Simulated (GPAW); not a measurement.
# Screening of a field by 1T-BiSCl monolayer

How does 1T-BiSCl monolayer screen a perpendicular field?

Method: GPAW, PAW setups; layer in a repeated cell with vacuum, relaxation of atoms and in-plane cell, in the first sound run; inputs show where later runs differ, in GPAW 26.7.0.

## Step 1: Set-up

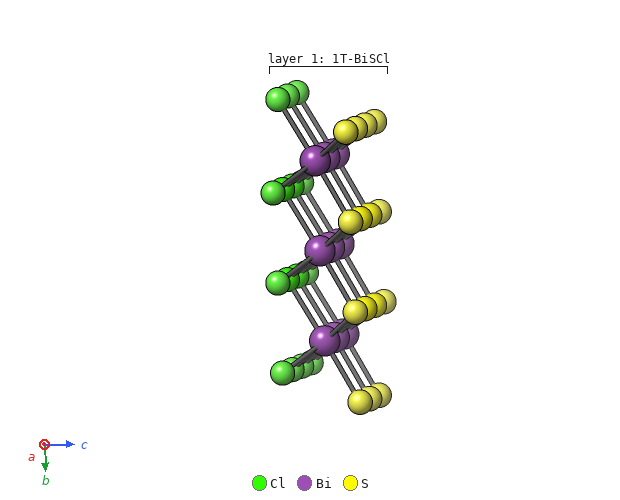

Start, viewed from the side, with the c axis across the page; chlorine green, bismuth purple, sulfur yellow. 2×2×1 cells are drawn. Some periodic images of atoms are drawn too.

The cell holds 3 atoms: 1 Cl, 1 Bi and 1 S. Cell: a = 4.080 Å, b = 4.080 Å, c = 18.809 Å, α = 90.0°, β = 90.0°, γ = 120.0°. Vacuum lies along c.

## Step 2: Relaxation

The atoms are relaxed first, since the surface dipole, and with it the work function, follows the positions of the outer layers.

The input, run.py:

```python
import json
import numpy as np
from ase import Atoms
from ase.filters import FrechetCellFilter
from ase.optimize import BFGS
from gpaw import GPAW, PW

slab = Atoms(
    ['Cl', 'Bi', 'S'],
    positions=[
        [2.03988, 1.17772, 8.00000],
        [0.00000, 0.00000, 9.44258],
        [-0.00000, 2.35544, 10.80923]],
    cell=[[4.07975, 0.0, 0.0], [-2.03988, 3.53317, 0.0], [0.0, 0.0, 18.8092]],
    pbc=[True, True, True])

slab.calc = GPAW(mode=PW(600), xc='PBE', kpts={'size': (9, 9, 1), 'gamma': True},
                 occupations={'name': 'fermi-dirac', 'width': 0.05}, nbands='160%',
                 convergence={'density': 1e-05}, maxiter=200,
                 symmetry={'tolerance': 1e-3}, txt='slab.txt')
result = {}
# The in-plane cell is free; stress needs a cell that repeats along all three vectors
path = []
opt = BFGS(FrechetCellFilter(slab, mask=[1, 1, 0, 0, 0, 1]), maxstep=0.2)
opt.attach(lambda: path.append((slab.get_potential_energy(), slab.positions.tolist(), slab.get_forces().tolist())))
result['relaxed'] = bool(opt.run(fmax=0.02, steps=45))
result['path'] = path
result['cell'] = slab.cell.tolist()
print('in-plane lattice', slab.cell.cellpar().round(4)[[0, 1, 5]])
energy = slab.get_potential_energy()
fermi = slab.calc.get_fermi_level()
v = slab.calc.get_electrostatic_potential().mean((0, 1)) - fermi
n = slab.calc.get_pseudo_density().mean((0, 1))
L = slab.cell[2, 2]
z = np.arange(len(v)) * L / len(v)
low, high = slab.positions[:, 2].min(), slab.positions[:, 2].max()
below, above = np.interp([low - 5.8, high + 5.8], z, v)
slopes = [np.interp(x, z, np.gradient(v, z)) for x in (low - 5.8, high + 5.8)]
eps = np.array([[slab.calc.get_eigenvalues(k, s) for k in range(len(slab.calc.get_ibz_k_points()))]
                for s in range(slab.calc.get_number_of_spins())]) - fermi
top, bottom = eps[eps < 0].max(), eps[eps > 0].min()
dipole = slab.get_dipole_moment()[2]
print(f'energy {energy:.4f} eV, Fermi level {fermi:.4f} eV, dipole {dipole:.5f} e A')
print(f'potential 5.8 A off the faces, from the Fermi level: lower {below:.4f} eV, upper {above:.4f} eV')
print(f'slope of the potential there: lower {slopes[0]:.5f}, upper {slopes[1]:.5f} eV/A')
print(f'nearest levels on the mesh: {top:.4f} and {bottom:.4f} eV')
print('magnetic moment', round(slab.get_magnetic_moment(), 3))
result.update(energy=energy, fermi=fermi, dipole=dipole, below=below, above=above, slopes=slopes, edges=[top, bottom],
              z=z.tolist(), v=v.tolist(), n=n.tolist(), positions=slab.positions.tolist(),
              forces=slab.get_forces(apply_constraint=False).tolist(), moments=slab.get_magnetic_moments().tolist())
json.dump(result, open('result.json', 'w'))
```

On the command line:

```console
$ OMP_NUM_THREADS=1 OPENBLAS_NUM_THREADS=1 python run.py
```

The log of the run:

```text
Step          Energy          fmax
BFGS:    0      -12.262982        1.542606
BFGS:    1      -12.330365        1.284769
BFGS:    2      -12.471646        0.319005
BFGS:    3      -12.477238        0.235700
BFGS:    4      -12.481008        0.220320
BFGS:    5      -12.488649        0.271233
BFGS:    6      -12.498307        0.268650
BFGS:    7      -12.505917        0.184864
BFGS:    8      -12.508927        0.114293
BFGS:    9      -12.509599        0.091137
BFGS:   10      -12.509854        0.059364
BFGS:   11      -12.509987        0.014995
in-plane lattice [  4.0632   4.0632 120.    ]
energy -12.5100 eV, Fermi level -2.7816 eV, dipole 0.03001 e A
potential 5.8 A off the faces, from the Fermi level: lower 5.9479 eV, upper 5.8666 eV
slope of the potential there: lower 0.02024, upper 0.02021 eV/A
nearest levels on the mesh: -0.9465 and 0.8307 eV
magnetic moment 0.0
```

Elapsed: 7.8 min, on 1 thread of Intel Xeon Platinum 8223CL at 3.00GHz (Skylake/Cascade Lake), shared host; peak memory 0.41 GiB.

This step gave:

| Quantity | Value |
| --- | --- |
| dipole along the normal | 0.03001 e·Å |
| levels nearest the Fermi level on the mesh | -0.9465, 0.8307 eV from the Fermi level |

Electrostatic potential energy of an electron (without an applied field's), less the Fermi level, planar mean against z:

```
z (Å)  electrostatic potential energy of an electron (without an applied field's), less the Fermi level, planar mean (eV)
    0                                                                                                                5.91
    2                                                                                                                5.95
    4                                                                                                                5.99
    6                                                                                                                5.95
    8                                                                                                               -6.74
   10                                                                                                               -8.96
   12                                                                                                                4.48
   14                                                                                                                5.81
   16                                                                                                                5.85
   18                                                                                                                5.89
```

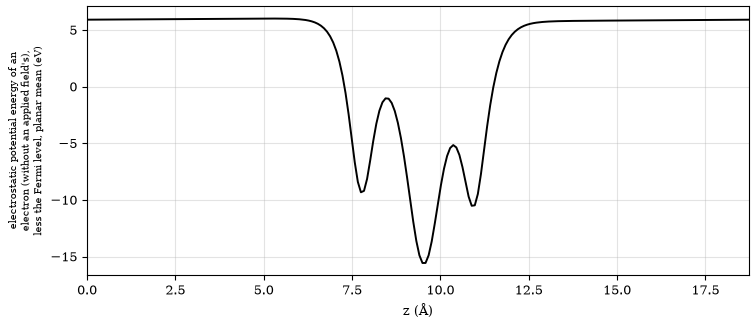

Electrostatic potential energy of an electron (without an applied field's), less the Fermi level, planar mean against z.

Pseudo valence density, planar mean against z:

```
z (Å)  pseudo valence density, planar mean (e/Å³)
    4                                      6.9e-6
    5                                      1.9e-4
    6                                     0.00538
    7                                       0.144
    8                                       0.352
    9                                       0.383
   10                                       0.505
   11                                       0.261
   12                                      0.0677
   13                                     0.00315
   14                                      1.4e-4
   15                                      6.8e-6
```

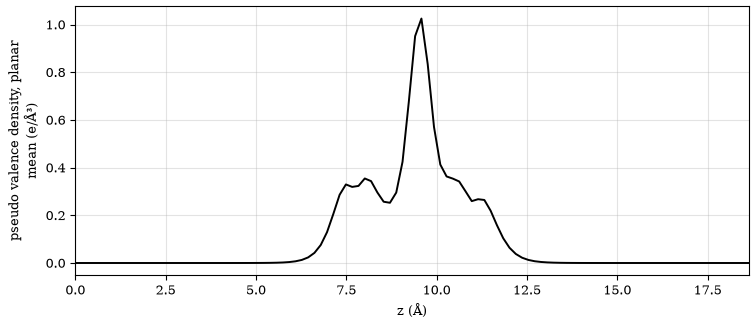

Pseudo valence density, planar mean, plotted against z.

The relaxation lowered the energy of the cell by 0.247 eV (energies extrapolated to zero smearing; the optimiser's log prints free energies). The largest force left on a free atom is 0.015 eV/Å.

## Step 3: The slab's potential

With the geometry fixed, the planar mean of the potential gives the vacuum level on each side.

This step: GPAW, PAW setups; slab in vacuum (GPAW 26.7.0).

The cell differs from the one that the last finished run ended in (c 18.809 → 19.186 Å).

Changes to run.py since step 2:

```diff
@@ -3,4 +3,2 @@
 from ase import Atoms
-from ase.filters import FrechetCellFilter
-from ase.optimize import BFGS
 from gpaw import GPAW, PW
@@ -10,21 +8,14 @@
     positions=[
-        [2.03988, 1.17772, 8.00000],
-        [0.00000, 0.00000, 9.44258],
-        [-0.00000, 2.35544, 10.80923]],
-    cell=[[4.07975, 0.0, 0.0], [-2.03988, 3.53317, 0.0], [0.0, 0.0, 18.8092]],
-    pbc=[True, True, True])
+        [2.03160, 1.17294, 8.00000],
+        [-0.00000, 0.00000, 9.76086],
+        [-0.00000, 2.34588, 11.18582]],
+    cell=[[4.06319, -0.0, 0.0], [-2.0316, 3.51882, 0.0], [0.0, 0.0, 19.1858]],
+    pbc=[True, True, False])
 
-slab.calc = GPAW(mode=PW(600), xc='PBE', kpts={'size': (9, 9, 1), 'gamma': True},
+slab.calc = GPAW(mode=PW(400), xc='PBE', kpts={'size': (9, 9, 1), 'gamma': True},
                  occupations={'name': 'fermi-dirac', 'width': 0.05}, nbands='160%',
                  convergence={'density': 1e-05}, maxiter=200,
+                 poissonsolver={'dipolelayer': 'xy'},
                  symmetry={'tolerance': 1e-3}, txt='slab.txt')
 result = {}
-# The in-plane cell is free; stress needs a cell that repeats along all three vectors
-path = []
-opt = BFGS(FrechetCellFilter(slab, mask=[1, 1, 0, 0, 0, 1]), maxstep=0.2)
-opt.attach(lambda: path.append((slab.get_potential_energy(), slab.positions.tolist(), slab.get_forces().tolist())))
-result['relaxed'] = bool(opt.run(fmax=0.02, steps=45))
-result['path'] = path
-result['cell'] = slab.cell.tolist()
-print('in-plane lattice', slab.cell.cellpar().round(4)[[0, 1, 5]])
 energy = slab.get_potential_energy()
```

The log of the run:

```text
energy -12.4267 eV, Fermi level -2.8486 eV, dipole 0.02259 e A
potential 5.8 A off the faces, from the Fermi level: lower 6.0569 eV, upper 5.7713 eV
slope of the potential there: lower -0.00002, upper 0.00003 eV/A
nearest levels on the mesh: -0.9456 and 0.8362 eV
magnetic moment 0.0
```

Elapsed: 21 s, on 1 thread; peak memory 0.22 GiB.

Numbers from this step:

| Quantity | Value |
| --- | --- |
| dipole along the normal | 0.02259 e·Å |
| levels nearest the Fermi level on the mesh | -0.9456, 0.8362 eV from the Fermi level |
| upper work function | 5.771 eV |
| lower work function | 6.057 eV |
| upper ionisation energy | 6.717 eV |

The electrostatic potential energy of an electron (without an applied field's), less the Fermi level, planar mean by z:

```
z (Å)  electrostatic potential energy of an electron (without an applied field's), less the Fermi level, planar mean (eV)
    0                                                                                                                5.91
    1                                                                                                                6.06
    2                                                                                                                6.06
    3                                                                                                                6.06
    4                                                                                                                6.06
    5                                                                                                                6.06
    6                                                                                                                6.02
    7                                                                                                                4.94
    8                                                                                                               -9.34
    9                                                                                                               -2.89
   10                                                                                                               -13.4
   11                                                                                                               -9.25
   12                                                                                                                3.12
   13                                                                                                                5.65
   14                                                                                                                5.77
   15                                                                                                                5.77
   16                                                                                                                5.77
   17                                                                                                                5.77
   18                                                                                                                5.77
   19                                                                                                                5.84
```

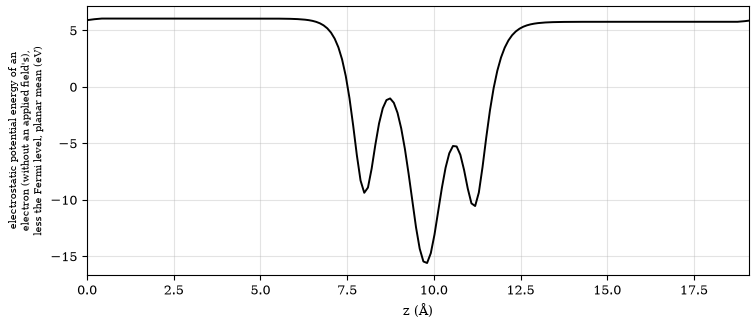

Electrostatic potential energy of an electron (without an applied field's), less the Fermi level, planar mean, plotted against z.

Pseudo valence density, planar mean against z:

```
z (Å)  pseudo valence density, planar mean (e/Å³)
    5                                      8.9e-5
    6                                     0.00243
    7                                      0.0716
    8                                       0.325
    9                                       0.269
   10                                       0.802
   11                                       0.306
   12                                       0.128
   13                                     0.00631
   14                                      3.0e-4
   15                                      1.5e-5
```

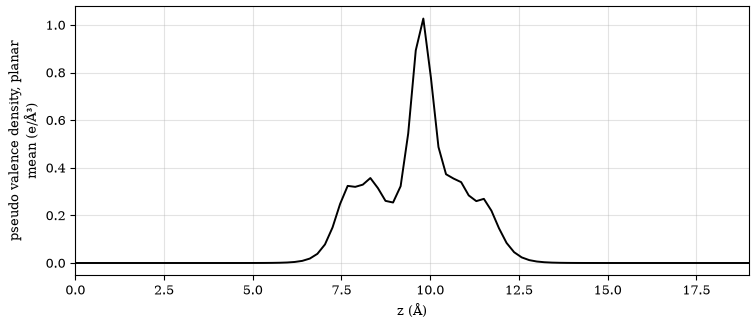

Pseudo valence density, planar mean, plotted against z.

The layer is gapped, so the Fermi level lies somewhere inside the gap, set by smearing and numerics, and these work functions are no property of the material; the band edges below the vacuum level are. The potential is flat to 2.7e-5 eV/Å where it is read, so the vacuum is wide enough.

## Step 4: In a field

A uniform field along the normal polarises the slab; the atoms stay fixed, so this is the electronic response alone.

Changes to run.py since step 3:

```diff
@@ -4,2 +4,3 @@
 from gpaw import GPAW, PW
+from gpaw.external import ConstantElectricField
 
@@ -18,2 +19,3 @@
                  poissonsolver={'dipolelayer': 'xy'},
+                 external=ConstantElectricField(-0.2, [0, 0, 1]),
                  symmetry={'tolerance': 1e-3}, txt='slab.txt')
```

The log of the run:

```text
energy -12.4295 eV, Fermi level -2.8756 eV, dipole -0.05066 e A
potential 5.8 A off the faces, from the Fermi level: lower 5.6266 eV, upper 6.2677 eV
slope of the potential there: lower -0.00002, upper 0.00003 eV/A
nearest levels on the mesh: -0.9542 and 0.8462 eV
magnetic moment 0.0
```

Wall time 55 s (1 thread); peak memory 0.32 GiB.

Numbers from this step:

- dipole along the normal: -0.05066 e·Å
- levels nearest the Fermi level on the mesh: -0.9542, 0.8462 eV from the Fermi level
- potential below the slab, the applied field's own ramp left out: 5.627 eV from the Fermi level
- potential above the slab, the applied field's own ramp left out: 6.268 eV from the Fermi level

Table of electrostatic potential energy of an electron (without an applied field's), less the Fermi level, planar mean by z:

```
z (Å)  electrostatic potential energy of an electron (without an applied field's), less the Fermi level, planar mean (eV)
    0                                                                                                                5.95
    1                                                                                                                5.63
    2                                                                                                                5.63
    3                                                                                                                5.63
    4                                                                                                                5.63
    5                                                                                                                5.63
    6                                                                                                                5.59
    7                                                                                                                4.54
    8                                                                                                               -9.62
    9                                                                                                               -3.00
   10                                                                                                               -13.3
   11                                                                                                               -8.98
   12                                                                                                                3.54
   13                                                                                                                6.14
   14                                                                                                                6.26
   15                                                                                                                6.27
   16                                                                                                                6.27
   17                                                                                                                6.27
   18                                                                                                                6.27
   19                                                                                                                6.12
```

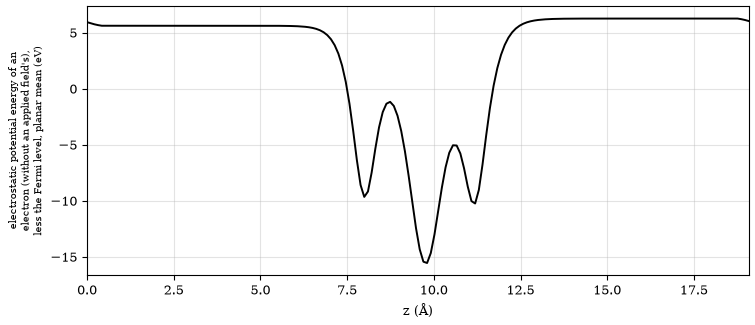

Electrostatic potential energy of an electron (without an applied field's), less the Fermi level, planar mean against z.

Force by atom:

```
atom  x (eV/Å)  y (eV/Å)  z (eV/Å)    size
 Cl1    0.0000    0.0000    0.0445  0.0445
 Bi2    0.0000    0.0000   -0.0773  0.0773
  S3    0.0000    0.0000    0.0336  0.0336
```

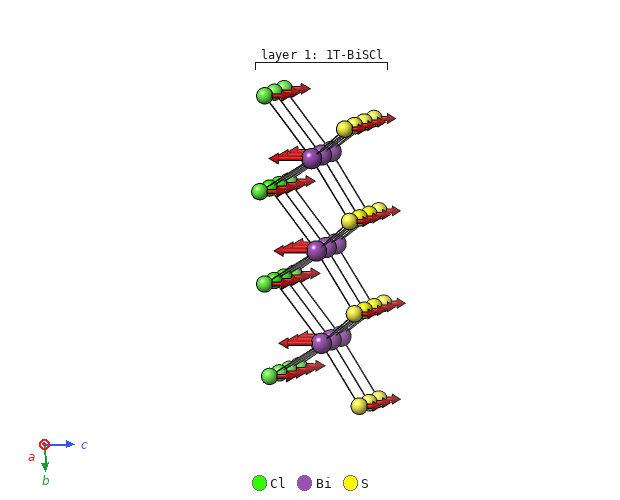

Force as arrows, the longest 0.0773 eV/Å. 2×2×1 cells are drawn. Some periodic images of atoms are drawn too.

The dipole is now -0.0507 e Å, against 0.023 in the run without a field.

(Part 1 of 2 ends here.)

[Logs are printed without paths, hosts, clocks, repeated set-up lines and the standing remarks that a program may print on its own settings, such as how far it seeks lower states.]

[Hosts, paths, dates, database ids (printed as entryN), source tags and the programs' standing remarks are cut or masked in the printed files.]
